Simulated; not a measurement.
# Run report: SiC, single-point calculation

System: SiC (4 atoms in the cell).
Method: DFT, LDA, plane waves, PAW, no spin polarisation.

The structure was built on a prototype by a generator. Some settings of this run were made unusual or wrong on purpose. The geometry comes from this level: r2SCAN.

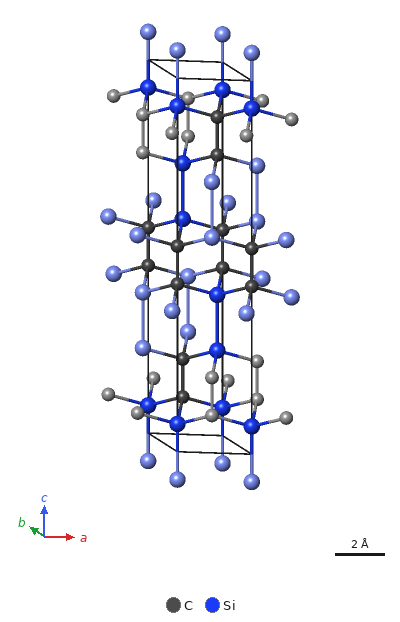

Fig. 1: The structure as given in the input (ball-and-stick view of the cell 3 times as large as that of the calculation, set on its symmetry axes, seen slightly off an axis; neighbours outside the cell are drawn fainter). An atom can appear more than once, as a periodic image. Near neighbours in the periodic cell (some may lie outside the picture): C has 1 C at 1.62 Å and 3 Si at 1.90 Å; Si has 3 C at 1.90 Å and 1 Si at 2.38 Å.

### Outcome

| quantity | value |
| --- | --- |
| outcome | converged |
| space group (tolerance 0.01 Å) | R-3m (166) |
| electrons treated | 16 |
| free energy | −1682.5682 eV |
| Fermi energy | 11.112 eV |
| gap on the k-point mesh | 2.61 eV |
| hardware | 4 threads of Arm Neoverse V2, 24 GiB of memory available, shared host |
| wall time | 5.9 s (CPU time 18 s) |
| peak memory | 0.48 GiB |

Some settings of this run were drawn to be unusual or wrong. It converged; results that depend on the unusual settings are not reference values. So coarse a mesh can miss the band edges, so the true gap of this method can be much smaller, or zero.

### Input
```yaml
crystal:
  lattice:
    - [1.5415877827, 0.8900361213, 5.3212273245]
    - [-1.5415877827, 0.8900361213, 5.3212273245]
    - [0.0, -1.7800722426, 5.3212273245]
  atoms:
    - { symbol: C, position: [0.449191069, 0.449191069, 0.449191069] }
    - { symbol: Si, position: [0.9254740595, 0.9254740595, 0.9254740595] }
    - { symbol: Si, position: [0.0745259405, 0.0745259405, 0.0745259405] }
    - { symbol: C, position: [0.550808931, 0.550808931, 0.550808931] }
kpoints:
  mp_grid: { grid: [1, 1, 1] }
hamiltonian:
  xc: lda
scf:
  occupations: { method: fixed }
output:
  optics:
    e_range: [0, 10]
    de: 0.2
    sigma: 0.03
    scissors: 0
    scheme: fermi_dirac
    bands: { spectra_wanted_up_to: 10 }
```

Launched with:
```bash
dft run input.yaml --threads 4 --pin off --max-ram 3686MiB --backend cpu --events-out ev --progress --plain --runs-dir out
```

### Log
```
basis.fft_grid_basis auto: the FFT boxes are laid along the combinations [[1, 0, -1], [0, 1, -1], [0, 0, 1]] of the cell's own vectors, 3.083, 3.083 and 5.611 Å long. The dense box has 24×24×40 points. Along the cell's own vectors, as sized, it would have 40×40×40, 2.78 times as many. Of the 12 symmetry operations that the crystal satisfies within crystal.symmetry.tolerance (time reversal apart; of a slab, those that keep its plane) the dense box along the cell's own vectors carries 12, and the one as laid loses 8 of those. basis.fft_grid_basis: typed keeps the cell's own vectors: state it where this run's energies or levels are differenced outside the engine with another run's, or held beside a run that keeps those vectors.
Engine: dft, aarch64-unknown-linux-gnu
Pseudopotentials: kind: paw
Pseudopotential: C, paw, valence charge 4, recommended cutoff 420 eV (normal), C.paw
Pseudopotential: Si, paw, valence charge 4, recommended cutoff 420 eV (normal), Si.paw
Functional definition: SPW92
  exchange = slater_x
  correlation = pw_c
Crystal: 4 atoms, lattice volume = 43.807 Å³
Basis set: ecut = 420 eV, 845 PW (Γ), FFT grids on a1−a3, a2−a3, a3
Bands: 12, of which v1, the nominal top of the filled ones, is band 8 counted from 1 (7 counted from 0)
Symmetry: 12 space group operations
Space group: R-3m (ITA 166), of the structure as read, at distance tolerance 3.5e-5 Å
k-points: 1
Non-local potential: C, projectors of the file, l = 0: 2, l = 1: 2, l = 2: 1
Non-local potential: Si, projectors of the file, l = 0: 2, l = 1: 2, l = 2: 2
PAW form: soft (Blöchl's): semilocal exchange-correlation on the pseudo side does not see the compensation charge
PAW frozen core: C, regenerated for the run's functional, and the local potential with it (the file was generated under x = pbe(κ = 0.804, μ = 0.2195149727645171), c = pbe(β = 0.06672455060314922))
PAW frozen core: Si, regenerated for the run's functional, and the local potential with it (the file was generated under x = pbe(κ = 0.804, μ = 0.2195149727645171), c = pbe(β = 0.06672455060314922))
PAW one-centre angular grid: C, 110 points (default); XC on 64 Gauss nodes
PAW one-centre angular grid: Si, 110 points (default); XC on 64 Gauss nodes
Initial density: superposition of atomic densities (neutral atoms: chi_scale 0, normalization atom), corrected by the library's trained network
Initial wavefunctions: pseudopotential atomic-orbital guess
Functional: x = slater, c = lda
SCF iter   1: F=—  HF=-1684.714227 eV  |F-HF|=—  |Δ(HF+E_count)|=         —  Δρ=1.15e-1  dr2=7.32e0  ethr=1.77e-3  ⟨swp⟩=4.0  Hψ=70  notcnv=0  defer=2
preconditioner: auto → none  [insulator: Δε(μ)=3.503 eV  Ē_g=10.358 eV  n_scr=2 (ndim 8)  ℏωp=22.4 eV  f_vac=0.000  ε∞_Penn≈5.7]
SCF iter   2: F=—  HF=-1683.351696 eV  |F-HF|=—  |Δ(HF+E_count)|=    1.36e0  Δρ=6.92e-2  dr2=3.67e0  ethr=1.77e-3  ⟨swp⟩=3.0  Hψ=41  notcnv=0  defer=2
SCF iter   3: F=—  HF=-1682.623224 eV  |F-HF|=—  |Δ(HF+E_count)|=   7.28e-1  Δρ=2.67e-2  dr2=2.58e-1  ethr=1.77e-3  ⟨swp⟩=4.0  Hψ=39  notcnv=0  defer=2
SCF iter   4: F=—  HF=-1682.570142 eV  |F-HF|=—  |Δ(HF+E_count)|=   5.31e-2  Δρ=9.56e-3  dr2=1.98e-2  ethr=1.61e-3  ⟨swp⟩=2.0  Hψ=17  notcnv=0  defer=2
SCF iter   5: F=—  HF=-1682.568276 eV  |F-HF|=—  |Δ(HF+E_count)|=   1.87e-3  Δρ=1.44e-3  dr2=7.47e-4  ethr=1.24e-4  ⟨swp⟩=3.0  Hψ=18  notcnv=0  defer=2
SCF iter   6: F=—  HF=-1682.568225 eV  |F-HF|=—  |Δ(HF+E_count)|=   5.16e-5  Δρ=2.05e-4  dr2=2.17e-5  ethr=4.67e-6  ⟨swp⟩=2.0  Hψ=17  notcnv=0  defer=2
SCF iter   7: F=—  HF=-1682.568235 eV  |F-HF|=—  |Δ(HF+E_count)|=   1.01e-5  Δρ=6.24e-5  dr2=2.87e-6  ethr=1.36e-7  ⟨swp⟩=3.0  Hψ=21  notcnv=0
SCF iter   8: F=—  HF=-1682.568235 eV  |F-HF|=—  |Δ(HF+E_count)|=   4.99e-7  Δρ=7.09e-6  dr2=2.14e-8  ethr=1.80e-8  ⟨swp⟩=2.0  Hψ=15  notcnv=0
SCF iter   9: F=—  HF=-1682.568211 eV  |F-HF|=—  |Δ(HF+E_count)|=   2.45e-5  Δρ=4.63e-7  dr2=1.39e-10  ethr=1.34e-10  ⟨swp⟩=2.0  Hψ=17  notcnv=0
SCF iter  10: F=-1682.568211 eV  HF=-1682.568211 eV  |F-HF|=1.59e-12  |Δ(HF+E_count)|=  4.21e-11  Δρ=5.82e-8  dr2=2.04e-12  ethr=1.00e-12  ⟨swp⟩=4.0  Hψ=50  notcnv=0
SCF 1 converged in 10 iterations: F = -1682.568211 eV  dr2 = 2.04e-12
  greatest PAW one-centre occupation: 0.625 electrons in one spin orbital (limit 2), on the C atom at site 0 (counted from 0), in its partial waves of l = 1
```

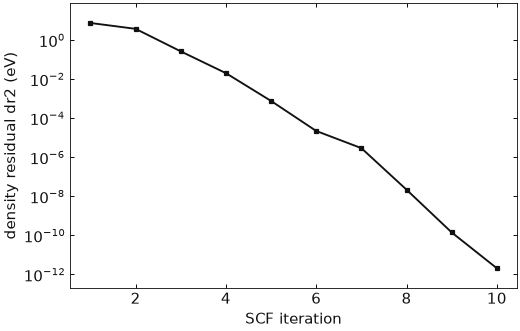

Fig. 2: Convergence of the self-consistent field: density residual dr2 against the SCF iteration. The residual falls at every step.

```
NSCF: frozen V_eff on 1 k-points
Optics k sum: 0 of 1 k-points
Optics k sum: 1 of 1 k-points
Optics k sum: 0 of 1 k-points
Optics k sum: 1 of 1 k-points
Optics k sum: 0 of 1 k-points
Optics k sum: 1 of 1 k-points
NSCF: frozen V_eff on 1 k-points
Optics k sum: 0 of 1 k-points
Optics k sum: 1 of 1 k-points
Optics k sum: 0 of 1 k-points
Optics k sum: 1 of 1 k-points
Optics k sum: 0 of 1 k-points
Optics k sum: 1 of 1 k-points
WARN: output.optics: on 51 of the rows wanted, those up to 10.000 eV, the energy-loss function is not bounded in the bands left out, and is left empty along some axis. In full: what the bands over the 20 summed would add to eps1, eps2 and the energy-loss function is held between a lower and an upper bound (14 Lanczos steps). eps1, eps2 and their loss function (loss_summed_bands) are given on every row as the summed bands alone make them. Along an axis, on a row where the two bounds hold the loss function to about 1 % of the greater of itself and 0.5 % of |1/eps|, its cell (loss_completed) is given, with the completed eps1 and eps2 that it is formed of (a cell that is left empty reads nan in the table and null in the record). The two bounds hold it so along every axis on no row up to 10.000 eV; on the 51 rows there, the lowest at 0.000 eV, those cells are left empty along some axis; the steps ended with no row wanted left that a further step could bound, as where the summed bands' own error is too great, or, of a sum inside the cells of its k-points, where these part, or are assumed to part, too far in what the bands left out add (a denser output.optics.nscf_kmesh narrows that). The run works to bound the rows up to 10.000 eV and no higher ones: a peak of the loss function over that energy may be left empty with no warning. To have the run work for it, set output.optics.bands.spectra_wanted_up_to to a higher energy. To bound the rows up to 10.000 eV, whichever of them the table shows (the first pass's bands fell short of that, or broke a premise of the two bounds), the run solved the spectra's band pass at 18 and 20 bands: the last count reaches them. perfect_screening_sum, loss_f_sum_n_eff and, beside carriers, perfect_screening_limit are those of loss_summed_bands: over the bounded function the two sums would run over rows that are not all bounded, and lack what the bands left out lay past the top of the energy grid. Bounded is said of the bands left out alone, which are those that the basis at basis.ecutwfc holds: it says nothing of that cutoff, of the k-point mesh, of what the sum inside its cells errs by (eps2_relative_error), of the factors of all_electron_strengths, nor of how far the SCF is converged. The bands left out are taken at the k-points, and what their mean over the points' cells stands off that by is in neither bound: what is assumed of it, which the test of a row counts in, is 0.50 % of |eps| at the most among the values given; a lone k-point or star has no spread of its own, and two or three are taken to part by no less than one; an output.optics.nscf_kmesh whose points fall into four stars or more gives its own (unshifted, two points a side of a simple cubic cell, which gave two of 64 atoms their empty rows back, and three of a face- or body-centred one)
SCF converged after 10 iterations
Free energy (F): -1682.568211 eV
Harris-Foulkes:  -1682.568211 eV  (|F-HF|=1.59e-12)
Internal energy: -1682.568211 eV  (E = F + TS)
E sigma→0 (E₀):  -1682.568211 eV
Fermi energy:    11.111660 eV
--- Per-component energies (eV) ---
  E_band       = 83.431360
  E_kinetic    = 312.214765
  E_local      = -293.854894  (includes V_loc(G=0)·N_el)
  E_nonlocal   = 96.601392
  E_hartree    = 105.416886
  E_xc         = -207.806432
  E_vxc        = -217.162322  (∫ρ·V_xc dr)
  E_paw        = -1158.981903  (= ΣΔE_a)
  E_vpaw       = -25.201399  (= ΣTr[D̂ρ^β])
  E_aug_tail   = 0.000040  (compensation charges beyond the density's cutoff)
  E_ewald      = -536.452392
  E_core_change = 0.294326  (= ΣΔE_core)
  E_smearing   = -0.000000  (= −TS)
  E_closure    = 0.000000  (closes the sum)
  Σ components = -1682.568211   (vs F -1682.568211, Δ=0.00e0)
--- Band table (eV) ---
  k-point 0: bands = ["-5.8031", "-2.0553", "0.3833", "8.6815", "8.6815", "9.6044", "11.1117", "11.1117", "13.7211", "14.0422", "15.3436", "15.3436"]
```

### File optics_head.txt
```
# E[eV]	eps2_xx	eps2_yy	eps2_zz	eps2_xy	eps2_xz	eps2_yz	eps1_xx	eps1_yy	eps1_zz	eps1_xy	eps1_xz	eps1_yz	loss_summed_bands_xx	loss_summed_bands_yy	loss_summed_bands_zz	eps1_completed_xx	eps1_completed_yy	eps1_completed_zz	eps2_completed_xx	eps2_completed_yy	eps2_completed_zz	loss_completed_xx	loss_co
# format = dft-optics/6
# eps_inf(xx yy zz) = 11.769633 11.769633 12.005406
# eps_inf_bands = summed_not_bounded
# eps_inf_summed_bands(xx yy zz) = 11.769633 11.769633 12.005406
# eps_inf_completed(xx yy zz) = withheld withheld withheld
# k_sum = mesh_cells
# eps2_relative_error = 0.1249
# eps_inf_relative_error = 0.1925
# f_sum_n_eff(xx yy zz) = 12.501990 12.501990 12.437049 of n_electrons = 16.000000
# f_sum_n_eff_momentum_only(xx yy zz) = 15.808162 15.808162 15.664185
# loss_f_sum_n_eff(xx yy zz) = 12.510305 12.510305 12.408593
# perfect_screening_sum(xx yy zz) = 0.915036 0.915036 0.916704
# perfect_screening_sum_on_rows(xx yy zz) = 0.915817 0.915817 0.916866
# the maxima of the summed bands' own loss function (the loss_summed_bands columns) are measured between the rows too: peak_sampling_summed_bands says what part of their heights the rows count for, and missed_extrema_summed_bands lists those of which they count for under four fifths, the half width
# peak_sampling_summed_bands_xx(least_part_sampled least_sampled_at_ev n_extrema n_missed) = 8.678722e-1 1.4999455266882944 17 0
# peak_sampling_summed_bands_yy(least_part_sampled least_sampled_at_ev n_extrema n_missed) = 8.678722e-1 1.499945526688311 17 0
# peak_sampling_summed_bands_zz(least_part_sampled least_sampled_at_ev n_extrema n_missed) = 9.559581e-1 9.092310126179404 7 0
# peak_sampling_completed and missed_extrema_completed say the same of the loss function that is bounded in the bands left out (the loss_completed columns), of its maxima between two points that are bounded alone
# peak_sampling_completed_xx(least_part_sampled least_sampled_at_ev n_extrema n_missed) = 9.895021e-1 4.965456154739325 3 0
# peak_sampling_completed_yy(least_part_sampled least_sampled_at_ev n_extrema n_missed) = 9.895021e-1 4.96545615473932 3 0
# peak_sampling_completed_zz(least_part_sampled least_sampled_at_ev n_extrema n_missed) = none
# n_bands = 20
# n_bands_set_by = photon_energy
# the loss_summed_bands columns' heights are not shown to be converged in n_bands (drawn for output.optics.bands)
# valid_up_to_ev = 11.406343
# least_direct_gap_ev = 2.609484e0 at k(fractional) = 0.000000 0.000000 0.000000, k_point = 0, channel = 0, bands = 7 8 (counted from 0)
# evaluated_top_ev = 31.400000
# all_electron_strengths = true
# band_completion = completed
# the eps1, eps2 and loss_summed_bands columns, and eps_inf_summed_bands or eps1_interband_at_0, are the summed bands' own on every row. eps_inf is eps_inf_completed where that is given along all three axes. loss_summed_bands is the loss function of that eps1 and eps2 (beside carriers the total's).
# response = whole
# tolerance = 0.01
# method = lanczos_chains
# lanczos_steps = 14
# chains_run = together
# ended_by = wanted_rows_settled
# boundable_up_to_ev = 11.496343
# wanted_up_to_ev = 10.000000
# the run works to bound the rows up to wanted_up_to_ev and no higher ones, so that a peak of the completed columns over that energy may read nan with no warning: a higher spectra_wanted_up_to under output.optics.bands (a deck at auto types it in the place of auto) has the run work for it too
# change_inside_cells = 0.0050 (assumed)
# the bands left out are taken at the k-points, and what their mean over the points' cells stands off that by is in neither bound: this much, as a part of |eps| at the most among the values given, which the test of a row counts in (under method = linear_solves it holds an estimate of how far a sum a
# bound_at_0(xx yy zz) = limited_by_mesh_spread limited_by_mesh_spread limited_by_mesh_spread
# rows_by_bound_xx(bounded bounds_too_wide limited_by_band_error limited_by_mesh_spread above_boundable_range not_finite) = 10 0 0 41 0 0
# rows_by_bound_yy(bounded bounds_too_wide limited_by_band_error limited_by_mesh_spread above_boundable_range not_finite) = 10 0 0 41 0 0
# rows_by_bound_zz(bounded bounds_too_wide limited_by_band_error limited_by_mesh_spread above_boundable_range not_finite) = 0 0 0 51 0 0
# bounded_ranges_ev_xx = 4.000000-5.800000
# bounded_ranges_ev_yy = 4.000000-5.800000
# bounded_ranges_ev_zz = none
```
